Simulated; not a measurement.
A series of calculations on C2H3ClO

## 1. Relaxation

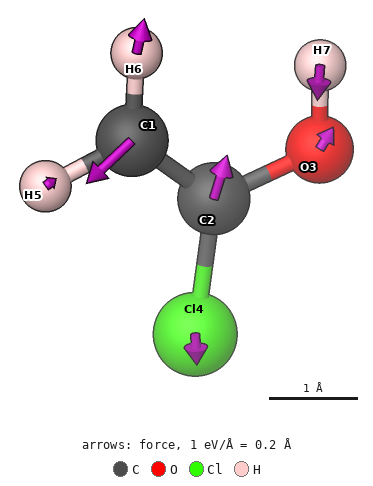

Starting geometry of C2H3ClO with the computed forces as purple arrows. A ball-and-stick model, seen at a tilt.

The run was meant to prepare an end point of a later path (torsion) calculation, from a guessed geometry; whether the relaxed structure still is that end point isn't judged here.

All numbers below come from an electronic-structure code, RKS PBE-D4/def2-SVP.

Input
```yaml
crystal:
  periodic: [false, false, false]
  atoms:
    - { symbol: C, position_ang: [-0.1447, 0.3333, 0.7723] }
    - { symbol: C, position_ang: [-0.2523, -0.1889, -0.4502] }
    - { symbol: O, position_ang: [0.8382, -0.6359, -1.1167] }
    - { symbol: Cl, position_ang: [-1.6963, -0.3558, -1.2465] }
    - { symbol: H, position_ang: [-1.0925, 0.7197, 1.2377] }
    - { symbol: H, position_ang: [0.7407, 0.5262, 1.2914] }
    - { symbol: H, position_ang: [1.6682, -0.4667, -0.5337] }
basis:
  gaussian: { orbitals: def2-SVP }
hamiltonian:
  xc: pbe
  dispersion: d4
relax:
  f_tol: 0.015
  max_steps: 40
```

Run as
```bash
dft run input.yaml --threads 1 --pin off --max-ram 2048MiB --backend cpu --events-out ev --progress --plain --runs-dir out
```

Q: What follows when this structure is relaxed?

A: It isn't relaxed: the largest force vector, on C1, is 3.64 eV/Å. The final displacements follow the starting forces only in part (cosine between the two patterns 0.63). After 6 geometry steps the energy has fallen by 7.16 kcal/mol. The largest force component goes from 3.5 to 0.005 eV/Å. The largest moves after the best rigid fit, 0.079 Å, are those of C1 and H7. By element the largest moves are C 0.079 Å, H 0.078 Å, Cl 0.076 Å, O 0.019 Å. Some distances before and after: C2–Cl4 1.657 → 1.740 Å, C1–H6 1.044 → 1.101 Å, O3–H7 1.028 → 0.978 Å, C1–H5 1.124 → 1.096 Å. Bond angles that change, for instance: C1–C2–O3 121.0° → 127.7°, C2–C1–H6 126.6° → 120.2°, O3–C2–Cl4 115.6° → 110.2°. Cost: 13 s on 1 thread of Arm Neoverse V2 (shared host), peak memory 0.13 GiB.

## 2. Relaxation

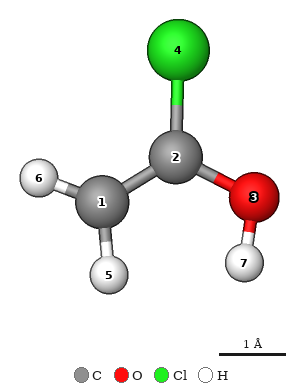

This is the input geometry for a relaxation of C₂H₃ClO. The picture is a ball-and-stick view, seen at a tilt.

The run was meant to prepare an end point of a later path (torsion) calculation, from a guessed geometry; whether the relaxed structure still is that end point isn't judged here.

The calculation used RKS PBE-D4/def2-SVP.

The input:
```yaml
crystal:
  periodic: [false, false, false]
  atoms:
    - { symbol: C, position_ang: [-0.1447, 0.3333, 0.7723] }
    - { symbol: C, position_ang: [-0.2523, -0.1889, -0.4502] }
    - { symbol: O, position_ang: [-1.45542, -0.28846, -1.06323] }
    - { symbol: Cl, position_ang: [1.04459, -0.73597, -1.32535] }
    - { symbol: H, position_ang: [-1.0925, 0.7197, 1.2377] }
    - { symbol: H, position_ang: [0.7407, 0.5262, 1.2914] }
    - { symbol: H, position_ang: [-2.1777, 0.06512, -0.42237] }
basis:
  gaussian: { orbitals: def2-SVP }
hamiltonian:
  xc: pbe
  dispersion: d4
relax:
  f_tol: 0.015
  max_steps: 40
```

Run as
```bash
dft run input.yaml --threads 1 --pin off --max-ram 2048MiB --backend cpu --events-out ev --progress --plain --runs-dir out
```

Question: Where does the relaxation end?

Answer: The largest move after the best rigid fit is that of H7, 0.15 Å. By element the largest moves are H 0.15 Å, C 0.08 Å, O 0.06 Å, Cl 0.01 Å. Near-neighbour distances that change, for instance: C2–Cl4 1.657 → 1.740 Å, C1–H6 1.044 → 1.096 Å, O3–H7 1.028 → 0.977 Å, C1–H5 1.124 → 1.101 Å. Among the angles between lasting bonds that change: C1–C2–O3 121.0° → 127.7°, C2–C1–H6 126.6° → 120.8°, O3–C2–Cl4 115.6° → 110.3°. After 6 geometry steps the energy has fallen by 28.1 kJ/mol. The largest force component goes from 2.2 to 0.0079 eV/Å.

History of the run:

| step | E − E(0), kJ/mol | largest force component, eV/Å |
| --- | --- | --- |
| 0 | 0.00 | 2.1671 |
| 1 | -21.65 | 1.1174 |
| 2 | -25.28 | 0.6950 |
| 3 | -27.46 | 0.4106 |
| 4 | -28.04 | 0.0513 |
| 5 | -28.08 | 0.0480 |
| 6 | -28.09 | 0.0079 |

Final geometry:

```xyz
7

C    -0.1705    0.3949    0.8118
C    -0.3168   -0.1509   -0.4127
O    -1.4632   -0.3300   -1.1062
Cl    1.0401   -0.7388   -1.3293
H    -1.0495    0.7574    1.3664
H     0.8203    0.4853    1.2707
H    -2.1978    0.0131   -0.5604
```

After the run, drawn alike:

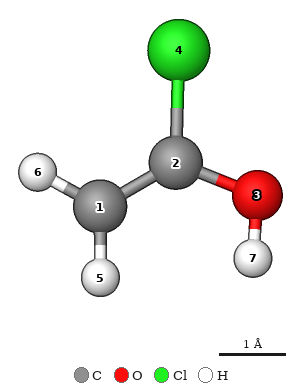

## 3. Path

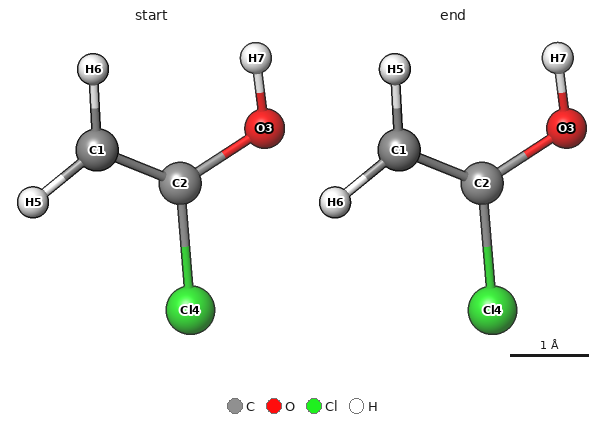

The two relaxed end points of a path for C$_{2}$H$_{3}$ClO. The picture is a ball-and-stick view, seen at a tilt.

Computed with RKS PBE-D4/def2-SVP.

Input file:
```yaml
crystal:
  periodic: [false, false, false]
  atoms:
    - { symbol: C, position_ang: [-0.186611, 0.392609, 0.802543] }
    - { symbol: C, position_ang: [-0.208216, -0.174837, -0.420718] }
    - { symbol: O, position_ang: [0.840546, -0.642513, -1.13384] }
    - { symbol: Cl, position_ang: [-1.687286, -0.398037, -1.308733] }
    - { symbol: H, position_ang: [-1.11202, 0.734252, 1.279245] }
    - { symbol: H, position_ang: [0.76645, 0.5193, 1.338198] }
    - { symbol: H, position_ang: [1.648436, -0.498874, -0.602395] }
basis:
  gaussian: { orbitals: def2-SVP }
hamiltonian:
  xc: pbe
  dispersion: d4
neb:
  order_check: false
  images: 9
  f_tol: 0.03
  max_iterations: 60
  initial_path: idpp
  final_atoms:
    - { symbol: C, position_ang: [-0.18663133, 0.39258319, 0.80256097] }
    - { symbol: C, position_ang: [-0.20810779, -0.17471054, -0.42077804] }
    - { symbol: O, position_ang: [0.84097937, -0.64146191, -1.13396414] }
    - { symbol: Cl, position_ang: [-1.6876096, -0.39884042, -1.30828495] }
    - { symbol: H, position_ang: [0.76640199, 0.52055349, 1.3381973] }
    - { symbol: H, position_ang: [-1.11257691, 0.7329905, 1.27909518] }
    - { symbol: H, position_ang: [1.64884327, -0.4992143, -0.60252632] }
```

Command:
```bash
dft run input.yaml --threads 1 --pin off --max-ram 2048MiB --backend cpu --events-out ev --progress --plain --runs-dir out
```

Q: Predict the minimum-energy path and its barrier.

A: The barrier is about 209.1 kJ/mol in both directions, with image 5 at the top; the ends have the same energy. The motion is a rotation about the C1–C2 bond by about 180°. No bond forms or breaks between the ends. Bond angles that change up to the highest image, for instance: H5–C1–H6 118.9° → 105.7°, C2–C1–H5 120.8° → 110.2°. The band converged in 9 iterations, with a climbing image at the top. At the top, the vibrational analysis gives one imaginary mode (1076i cm⁻¹), as a transition state must have.

Energies of the converged images:

```tsv
image	path (Å)	E (kJ/mol)
0	0.00	0.0
1	0.41	5.7
2	0.81	32.2
3	1.22	89.6
4	1.62	164.2
5	2.03	209.1
6	2.43	164.3
7	2.84	89.8
8	3.24	32.3
9	3.65	5.7
10	4.05	0.0
```

The geometry at the top of the path:

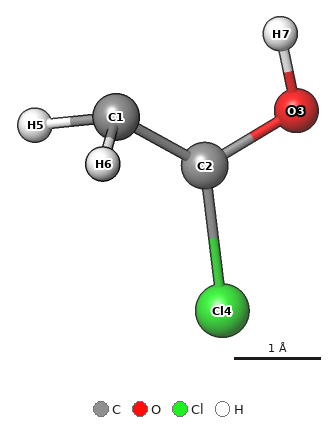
